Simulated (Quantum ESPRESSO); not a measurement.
# Tuning the work function of Ta(100), part 6 of 8

Aim: how a monolayer of each of several elements shifts the work function of Ta(100).

Quantum ESPRESSO 7.5; plane-wave DFT, PBE, GBRV ultrasoft pseudopotentials.

So far. Step 8 (Projections on atomic orbitals, F overlayer): The atomic orbitals miss 0.1 % of the occupied states; for empty states the projections can miss much more. Step 9 (Relaxing the ions, Br overlayer): The relaxation lowers the energy by 7 meV an atom. On the free atoms the largest force ends at 0.025 eV/Å.

**10. Ground state, Br overlayer**

Contents of Br.esm.in:

```
&control
  prefix = 'Br.esm'
  outdir = './out'
  pseudo_dir = './pseudo'
  calculation = 'scf'
  tprnfor = .true.
/
&system
  ibrav = 0
  nat = 6
  ntyp = 2
  ecutwfc = 40
  ecutrho = 200
  occupations = 'smearing'
  smearing = 'mv'
  degauss = 0.02
  assume_isolated = 'esm'
  esm_bc = 'bc1'
/
&electrons
  conv_thr = 1e-07
  mixing_beta = 0.4
  electron_maxstep = 120
  mixing_mode = 'local-TF'
/
ATOMIC_SPECIES
  Ta  180.9479  ta_pbe_v1.uspp.F.UPF
  Br  79.9040  br_pbe_v1.4.uspp.F.UPF
CELL_PARAMETERS angstrom
  3.31000000000000 0.00000000000000 0.00000000000000
  0.00000000000000 3.31000000000000 0.00000000000000
  0.00000000000000 0.00000000000000 25.62000000000000
ATOMIC_POSITIONS crystal
  Ta  0.000000000000 0.000000000000 -0.163117319250
  Ta  0.500000000000 0.500000000000 -0.098519348850
  Ta  0.000000000000 0.000000000000 -0.033921378550
  Ta  0.500000000000 0.500000000000 0.030404808150
  Ta  0.000000000000 0.000000000000 0.091510935350
  Br  0.500000000000 0.500000000000 0.163117319250
K_POINTS automatic
  8 8 1 0 0 0
```

Command:

```sh
OMP_NUM_THREADS=1 mpirun -n 4 pw.x -nk 4 -in Br.esm.in > Br.esm.out
```

Log:

```text
[banner, memory and clock lines left out]
Program PWSCF v.7.5 starts
[citation notice left out]

[...]
Message from routine setup:
[...]
bravais-lattice index     =            0
     lattice parameter (alat)  =       6.2550  a.u.
     unit-cell volume          =    1894.2257 (a.u.)^3
     number of atoms/cell      =            6
     number of atomic types    =            2
     number of electrons       =        72.00
     number of Kohn-Sham states=           43
     kinetic-energy cutoff     =      40.0000  Ry
     charge density cutoff     =     200.0000  Ry
     scf convergence threshold =      1.0E-07
     mixing beta               =       0.4000
     number of iterations used =            8  local-TF  mixing
     Exchange-correlation=  SLA  PW   PBX  PBC
                           (   1   4   3   4   0   0   0)

     Effective Screening Medium Method
     Boundary Conditions: Vacuum-Slab-Vacuum
     total charge in unit cell        =   0.0000
     grid points for fit at edges     =        4

[...]
PseudoPot. # 1 for Ta read from file:
     ./pseudo/ta_pbe_v1.uspp.F.UPF
     Pseudo is Ultrasoft + core correction, Zval = 13.0
     Generated by new atomic code, or converted to UPF format
     Using radial grid of  921 points,  7 beta functions with:
                l(1) =   0
                l(2) =   0
                l(3) =   1
                l(4) =   1
                l(5) =   2
                l(6) =   2
                l(7) =   3
     Q(r) pseudized with  6 coefficients,  rinner =    1.300   1.300   1.300
                                                       1.300   1.300   1.300
                                                       1.300

     PseudoPot. # 2 for Br read from file:
     ./pseudo/br_pbe_v1.4.uspp.F.UPF
     Pseudo is Ultrasoft + core correction, Zval =  7.0
     Generated by new atomic code, or converted to UPF format
     Using radial grid of  879 points,  6 beta functions with:
                l(1) =   0
                l(2) =   0
                l(3) =   1
                l(4) =   1
                l(5) =   2
                l(6) =   2
     Q(r) pseudized with  8 coefficients,  rinner =    1.100   1.100   1.100
                                                       1.100   1.100

     atomic species   valence    mass     pseudopotential
     Ta               13.00   180.94790     Ta( 1.00)
     Br                7.00    79.90400     Br( 1.00)

      8 Sym. Ops. (no inversion) found

[...]
number of k points=    15  Marzari-Vanderbilt smearing, width (Ry)=  0.0200
[...]
Dense  grid:    90381 G-vectors     FFT dimensions: (  30,  30, 225)

     Smooth grid:    64803 G-vectors     FFT dimensions: (  25,  25, 200)

     Initial potential from superposition of free atoms

     starting charge      71.9944, renormalised to      72.0000

     negative rho (up, down):  4.685E-01 0.000E+00
     Starting wfcs are   69 randomized atomic wfcs

     per-process dynamical memory:    90.7 Mb

     Self-consistent Calculation

     iteration #  1     ecut=    40.00 Ry     beta= 0.40
     Davidson diagonalization with overlap
     ethr =  1.00E-02,  avg # of iterations =  1.1

     negative rho (up, down):  4.742E-01 0.000E+00

     total energy              =    -756.09578067 Ry
     estimated scf accuracy    <       4.76820587 Ry

     iteration #  2     ecut=    40.00 Ry     beta= 0.40
[...]
negative rho (up, down):  4.907E-01 0.000E+00

[...]
total energy              =    -755.67411924 Ry
     estimated scf accuracy    <       2.88845892 Ry

     iteration #  3     ecut=    40.00 Ry     beta= 0.40
[...]
negative rho (up, down):  4.928E-01 0.000E+00

[...]
total energy              =    -756.13059078 Ry
     estimated scf accuracy    <       1.99450200 Ry

     iteration #  4     ecut=    40.00 Ry     beta= 0.40
[...]
negative rho (up, down):  4.920E-01 0.000E+00

[...]
total energy              =    -756.23925914 Ry
     estimated scf accuracy    <       3.80955282 Ry

     iteration #  5     ecut=    40.00 Ry     beta= 0.40
[...]
negative rho (up, down):  4.842E-01 0.000E+00

[...]
total energy              =    -756.06012787 Ry
     estimated scf accuracy    <       4.47637145 Ry

     iteration #  6     ecut=    40.00 Ry     beta= 0.40
[...]
negative rho (up, down):  4.825E-01 0.000E+00

[...]
total energy              =    -755.98882378 Ry
     estimated scf accuracy    <       1.45425049 Ry

[...]
iteration # 48     ecut=    40.00 Ry     beta= 0.40
[...]
negative rho (up, down):  4.877E-01 0.000E+00

[...]
total energy              =    -756.11124252 Ry
     estimated scf accuracy    <       0.00000198 Ry

     iteration # 49     ecut=    40.00 Ry     beta= 0.40
[...]
negative rho (up, down):  4.877E-01 0.000E+00

[...]
total energy              =    -756.11126381 Ry
     estimated scf accuracy    <       0.00000059 Ry

     iteration # 50     ecut=    40.00 Ry     beta= 0.40
[...]
negative rho (up, down):  4.877E-01 0.000E+00

[...]
total energy              =    -756.11125151 Ry
     estimated scf accuracy    <       0.00000015 Ry

     iteration # 51     ecut=    40.00 Ry     beta= 0.40
[...]
negative rho (up, down):  4.877E-01 0.000E+00

[...]
End of self-consistent calculation

          k = 0.0000 0.0000 0.0000 (  8049 PWs)   bands (ev):

   -72.3742 -72.3186 -71.3760 -71.2858 -71.1934 -38.8855 -38.8445 -38.8137
   -38.8137 -38.6695 -38.6695 -38.0912 -37.9606 -37.9606 -37.8657 -37.6521
   -37.6521 -37.5022 -37.3887 -37.3887 -21.1501 -11.7571 -10.7460  -9.2320
    -7.8536  -7.7416  -7.4435  -7.2227  -7.2227  -7.0430  -5.8523  -5.4660
    -4.1118  -3.5564  -3.5560  -3.5075  -3.5073  -3.4383  -3.3423  -2.8504
    -2.8503  -2.7357  -2.1499

          k = 0.0000 0.1250 0.0000 (  8071 PWs)   bands (ev):

   -72.3727 -72.3173 -71.3710 -71.2855 -71.1964 -38.8912 -38.8520 -38.8479
   -38.8041 -38.7051 -38.6612 -38.0869 -38.0420 -37.9422 -37.8055 -37.6950
   -37.6559 -37.4688 -37.4110 -37.4098 -21.0660 -11.4631 -10.5210  -9.1058
    -8.1479  -7.6719  -7.4148  -7.3018  -7.1738  -6.8051  -5.8535  -5.3619
    -4.2696  -4.0693  -3.9916  -3.9053  -3.5583  -3.4364  -3.3025  -3.2341
    -2.2658  -2.1568  -2.0097

[...]
the Fermi energy is    -4.0318 ev

!    total energy              =    -756.11125676 Ry
     estimated scf accuracy    <       0.00000010 Ry
     smearing contrib. (-TS)   =      -0.00289565 Ry
     internal energy E=F+TS    =    -756.10836111 Ry

     The total energy is F=E-TS. E is the sum of the following terms:
     one-electron contribution =    9694.72768122 Ry
     hartree contribution      =   -4869.40261601 Ry
     xc contribution           =    -237.13926718 Ry
     ewald contribution        =   -5344.29415915 Ry

     convergence has been achieved in  51 iterations

     negative rho (up, down):  4.877E-01 0.000E+00

     Forces acting on atoms (cartesian axes, Ry/au):

     atom    1 type  1   force =     0.00000000    0.00000000    0.05049904
     atom    2 type  1   force =     0.00000000    0.00000000   -0.05553184
     atom    3 type  1   force =     0.00000000    0.00000000    0.00599065
     atom    4 type  1   force =     0.00000000    0.00000000    0.00063294
     atom    5 type  1   force =     0.00000000    0.00000000   -0.00016238
     atom    6 type  2   force =     0.00000000    0.00000000   -0.00100436

     Total force =     0.075308     Total SCF correction =     0.001733

[...]
```

Wall time 2.9 min (4 MPI ranks of Intel Xeon Platinum 8559C (Emerald Rapids), shared host); peak memory 1 GiB; 11 min of CPU time.

Numbers from this step:

| Quantity | Value |
| --- | --- |
| free energy | -10287.4177 eV |
| Fermi energy | -4.032 eV |
| vacuum line at the lower end of the cell, over the Fermi level | 3.993 eV |
| vacuum line at the upper end of the cell, over the Fermi level | 4.071 eV |

The potential energy, planar mean oscillates, so the rows of the table below give means over windows of 2 Å about each position, cut where the curve ends. Its maxima inside the range that stand out by 2 % of the span (Å: eV): -2.5: -4.88, -0.9: -4.92, 0.8: -4.84, 3.3: -4.32, 4.2: 6.57. Its minima: -3.4: -6.15, -1.7: -6.18, 0.0: -6.22, 1.6: -7.03, 3.5: -5.15, 4.8: -2.61.

Electrostatic potential energy of an electron; zero at the Fermi level. The potential energy, planar mean by z; means over each step:

```csv
z (Å),"potential energy, planar mean (eV)"
-12,3.99
-10,3.99
-8,3.96
-6,2.31
-4,-5.30
-2,-5.45
0,-5.42
2,-6.19
4,-0.812
6,3.43
8,4.07
10,4.07
12,4.07
```

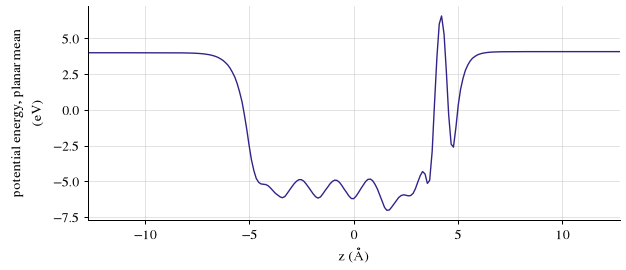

Potential energy, planar mean against z.

The covered face stands at 4.07 eV against 3.75 eV when clean.

Inside the slab this potential holds the local part of the pseudopotentials, which can be repulsive at the nuclei; only its value in the vacuum has a meaning of its own.

**11. Projections on atomic orbitals, Br overlayer**

Contents of Br.pdos.in:

```
&projwfc
  prefix = 'Br.esm'
  outdir = './out'
  filpdos = 'Br.pdos'
  Emin = -12.032
  Emax = -0.032
  DeltaE = 0.1
  ngauss = 0
  degauss = 0.01
/
```

Command:

```sh
OMP_NUM_THREADS=1 mpirun -n 4 projwfc.x -in Br.pdos.in > Br.pdos.out
```

Log:

```text
[banner, memory and clock lines left out]
Program PROJWFC v.7.5 starts

          URL

     ./out/Br.esm.save/

     IMPORTANT: XC functional enforced from input :
     Exchange-correlation= PBE
                           (   1   4   3   4   0   0   0)
     Any further DFT definition will be discarded
     Please, verify this is what you really want

     negative rho (up, down):  4.877E-01 0.000E+00

     Gaussian broadening (read from input): ngauss,degauss=   0    0.010000

     Calling projwave ....
     one sub-group per band group will be used

     linear algebra parallelized on   4 procs

  Problem Sizes
  natomwfc =           69
  nx       =           35
  nbnd     =           43
  nkstot   =           15
  npwx     =         2104
  nkb      =          143

     Atomic states used for projection
     (read from pseudopotential files):

     state #   1: atom   1 (Ta ), wfc  1 (l=0 m= 1)
     state #   2: atom   1 (Ta ), wfc  2 (l=1 m= 1)
     state #   3: atom   1 (Ta ), wfc  2 (l=1 m= 2)
     state #   4: atom   1 (Ta ), wfc  2 (l=1 m= 3)
     state #   5: atom   1 (Ta ), wfc  3 (l=2 m= 1)
     state #   6: atom   1 (Ta ), wfc  3 (l=2 m= 2)
     state #   7: atom   1 (Ta ), wfc  3 (l=2 m= 3)
     state #   8: atom   1 (Ta ), wfc  3 (l=2 m= 4)
     state #   9: atom   1 (Ta ), wfc  3 (l=2 m= 5)
     state #  10: atom   1 (Ta ), wfc  4 (l=0 m= 1)
     state #  11: atom   1 (Ta ), wfc  5 (l=1 m= 1)
     state #  12: atom   1 (Ta ), wfc  5 (l=1 m= 2)
     state #  13: atom   1 (Ta ), wfc  5 (l=1 m= 3)
     state #  14: atom   2 (Ta ), wfc  1 (l=0 m= 1)
     state #  15: atom   2 (Ta ), wfc  2 (l=1 m= 1)
     state #  16: atom   2 (Ta ), wfc  2 (l=1 m= 2)
     state #  17: atom   2 (Ta ), wfc  2 (l=1 m= 3)
     state #  18: atom   2 (Ta ), wfc  3 (l=2 m= 1)
     state #  19: atom   2 (Ta ), wfc  3 (l=2 m= 2)
     state #  20: atom   2 (Ta ), wfc  3 (l=2 m= 3)
     state #  21: atom   2 (Ta ), wfc  3 (l=2 m= 4)
     state #  22: atom   2 (Ta ), wfc  3 (l=2 m= 5)
     state #  23: atom   2 (Ta ), wfc  4 (l=0 m= 1)
     state #  24: atom   2 (Ta ), wfc  5 (l=1 m= 1)
     state #  25: atom   2 (Ta ), wfc  5 (l=1 m= 2)
     state #  26: atom   2 (Ta ), wfc  5 (l=1 m= 3)
     state #  27: atom   3 (Ta ), wfc  1 (l=0 m= 1)
     state #  28: atom   3 (Ta ), wfc  2 (l=1 m= 1)
     state #  29: atom   3 (Ta ), wfc  2 (l=1 m= 2)
     state #  30: atom   3 (Ta ), wfc  2 (l=1 m= 3)
     state #  31: atom   3 (Ta ), wfc  3 (l=2 m= 1)
     state #  32: atom   3 (Ta ), wfc  3 (l=2 m= 2)
     state #  33: atom   3 (Ta ), wfc  3 (l=2 m= 3)
     state #  34: atom   3 (Ta ), wfc  3 (l=2 m= 4)
     state #  35: atom   3 (Ta ), wfc  3 (l=2 m= 5)
     state #  36: atom   3 (Ta ), wfc  4 (l=0 m= 1)
     state #  37: atom   3 (Ta ), wfc  5 (l=1 m= 1)
     state #  38: atom   3 (Ta ), wfc  5 (l=1 m= 2)
     state #  39: atom   3 (Ta ), wfc  5 (l=1 m= 3)
     state #  40: atom   4 (Ta ), wfc  1 (l=0 m= 1)
     state #  41: atom   4 (Ta ), wfc  2 (l=1 m= 1)
     state #  42: atom   4 (Ta ), wfc  2 (l=1 m= 2)
     state #  43: atom   4 (Ta ), wfc  2 (l=1 m= 3)
     state #  44: atom   4 (Ta ), wfc  3 (l=2 m= 1)
     state #  45: atom   4 (Ta ), wfc  3 (l=2 m= 2)
     state #  46: atom   4 (Ta ), wfc  3 (l=2 m= 3)
     state #  47: atom   4 (Ta ), wfc  3 (l=2 m= 4)
     state #  48: atom   4 (Ta ), wfc  3 (l=2 m= 5)
     state #  49: atom   4 (Ta ), wfc  4 (l=0 m= 1)
     state #  50: atom   4 (Ta ), wfc  5 (l=1 m= 1)
     state #  51: atom   4 (Ta ), wfc  5 (l=1 m= 2)
     state #  52: atom   4 (Ta ), wfc  5 (l=1 m= 3)
     state #  53: atom   5 (Ta ), wfc  1 (l=0 m= 1)
     state #  54: atom   5 (Ta ), wfc  2 (l=1 m= 1)
     state #  55: atom   5 (Ta ), wfc  2 (l=1 m= 2)
     state #  56: atom   5 (Ta ), wfc  2 (l=1 m= 3)
     state #  57: atom   5 (Ta ), wfc  3 (l=2 m= 1)
     state #  58: atom   5 (Ta ), wfc  3 (l=2 m= 2)
     state #  59: atom   5 (Ta ), wfc  3 (l=2 m= 3)
     state #  60: atom   5 (Ta ), wfc  3 (l=2 m= 4)
     state #  61: atom   5 (Ta ), wfc  3 (l=2 m= 5)
     state #  62: atom   5 (Ta ), wfc  4 (l=0 m= 1)
     state #  63: atom   5 (Ta ), wfc  5 (l=1 m= 1)
     state #  64: atom   5 (Ta ), wfc  5 (l=1 m= 2)
     state #  65: atom   5 (Ta ), wfc  5 (l=1 m= 3)
     state #  66: atom   6 (Br ), wfc  1 (l=0 m= 1)
     state #  67: atom   6 (Br ), wfc  2 (l=1 m= 1)
     state #  68: atom   6 (Br ), wfc  2 (l=1 m= 2)
     state #  69: atom   6 (Br ), wfc  2 (l=1 m= 3)

[... projections of each state ...]
Lowdin Charges:

     Atom #   1: total charge =  12.8799, s =  2.4373,
     Atom #   1: total charge =  12.8799, p =  6.7994, pz=  2.1950, px=  2.3022, py=  2.3022,
     Atom #   1: total charge =  12.8799, d =  3.6433, dz2=  0.7577, dxz=  0.7032, dyz=  0.7032, dx2-y2=  0.7317, dxy=  0.7473,
     Atom #   2: total charge =  13.1047, s =  2.2968,
     Atom #   2: total charge =  13.1047, p =  6.9989, pz=  2.3520, px=  2.3235, py=  2.3235,
     Atom #   2: total charge =  13.1047, d =  3.8090, dz2=  0.6602, dxz=  0.8553, dyz=  0.8553, dx2-y2=  0.6167, dxy=  0.8215,
     Atom #   3: total charge =  12.9734, s =  2.2770,
     Atom #   3: total charge =  12.9734, p =  6.9008, pz=  2.3157, px=  2.2925, py=  2.2925,
     Atom #   3: total charge =  12.9734, d =  3.7956, dz2=  0.6178, dxz=  0.8231, dyz=  0.8231, dx2-y2=  0.7172, dxy=  0.8144,
     Atom #   4: total charge =  13.0886, s =  2.2934,
     Atom #   4: total charge =  13.0886, p =  6.9294, pz=  2.2828, px=  2.3233, py=  2.3233,
     Atom #   4: total charge =  13.0886, d =  3.8659, dz2=  0.6306, dxz=  0.8700, dyz=  0.8700, dx2-y2=  0.6150, dxy=  0.8802,
     Atom #   5: total charge =  13.0823, s =  2.3655,
     Atom #   5: total charge =  13.0823, p =  6.9259, pz=  2.3094, px=  2.3082, py=  2.3082,
     Atom #   5: total charge =  13.0823, d =  3.7909, dz2=  0.8490, dxz=  0.7238, dyz=  0.7238, dx2-y2=  0.7467, dxy=  0.7475,
     Atom #   6: total charge =   6.7918, s =  1.7615,
     Atom #   6: total charge =   6.7918, p =  5.0303, pz=  1.6962, px=  1.6671, py=  1.6671,
     Atom #   6: total charge =   6.7918, d =  0.0000, dz2=  0.0000, dxz=  0.0000, dyz=  0.0000, dx2-y2=  0.0000, dxy=  0.0000,
     Spilling Parameter:   0.0011

Note: The following floating-point exceptions are signalling: IEEE_DIVIDE_BY_ZERO IEEE_UNDERFLOW_FLAG IEEE_DENORMAL
Note: The following floating-point exceptions are signalling: IEEE_DIVIDE_BY_ZERO IEEE_UNDERFLOW_FLAG IEEE_DENORMAL
Note: The following floating-point exceptions are signalling: IEEE_DIVIDE_BY_ZERO IEEE_UNDERFLOW_FLAG IEEE_DENORMAL
Note: The following floating-point exceptions are signalling: IEEE_DIVIDE_BY_ZERO IEEE_UNDERFLOW_FLAG IEEE_DENORMAL
```

It took 2.3 s on 4 MPI ranks; peak memory 0.29 GiB; 8.2 s of CPU time.

This step gave:

| Property | Result |
| --- | --- |
| spilling of the projection | 0.0011 |

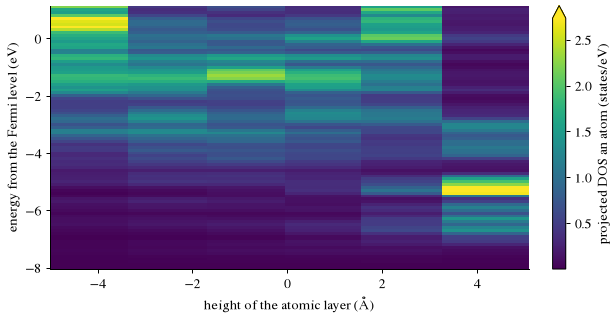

Projected DOS an atom over height of the atomic layer and energy from the Fermi level. Columns are the atomic layers from the bottom up.

The atomic orbitals miss 0.1 % of the occupied states; for empty states the projections can miss much more.

[end of part 6 of 8]

[Logs are printed without paths, hosts, clocks, repeated set-up lines and the standing remarks that a program may print on its own settings, such as how far it seeks lower states.]

[Hosts, paths, dates, database ids (printed as entryN), source tags and the programs' standing remarks are cut or masked in the printed files.]

[Maps of the electrostatic potential energy from the unnamed code leave out the sawtooth potential of an applied field or a dipole correction, so their vacuum need not be flat; planar profiles and work functions include it.]
